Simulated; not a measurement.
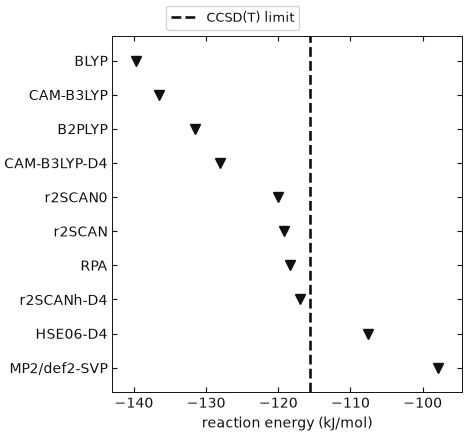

Electronic reaction energy of C₂H₈AlFSi (C[CH]([AlH2])[SiH2]F) + HF (F) → SiH₂F₂ (F[SiH2]F) + C₂H₇Al (C[CH2][AlH2]) (SMILES in brackets) at several levels (functionals in def2-TZVPP unless a basis is named), isolated molecules at PBE0-D4 triple-zeta geometries, minima by their frequencies, no zero-point or thermal terms. The line is frozen-core CCSD(T) at the basis limit (MP2 extrapolated from triple and quadruple zeta, plus CCSD(T) less MP2 in a smaller set). B2PLYP and RPA hold a correlation term that converges slowly with the basis, so part of the distance to the limit is basis error. No dispersion term is added to BLYP, CAM-B3LYP, B2PLYP, r2SCAN0 and r2SCAN. The distance of MP2/def2-SVP to the limit includes basis error.

What range do the values span, the line included?

From −139.6 kJ/mol (BLYP) to −97.9 kJ/mol (MP2/def2-SVP).

Give the values.

```csv
level,kJ/mol,less CCSD(T) limit
BLYP,−139.6,−24.0
CAM-B3LYP,−136.5,−20.9
B2PLYP,−131.6,−16.0
CAM-B3LYP-D4,−128.1,−12.5
r2SCAN0,−120.1,−4.5
r2SCAN,−119.2,−3.6
RPA,−118.4,−2.8
r2SCANh-D4,−116.9,−1.3
HSE06-D4,−107.5,8.1
MP2/def2-SVP,−97.9,17.7
CCSD(T) limit,−115.6,0.0
```

Known limits of this run: one conformer of each flexible molecule.
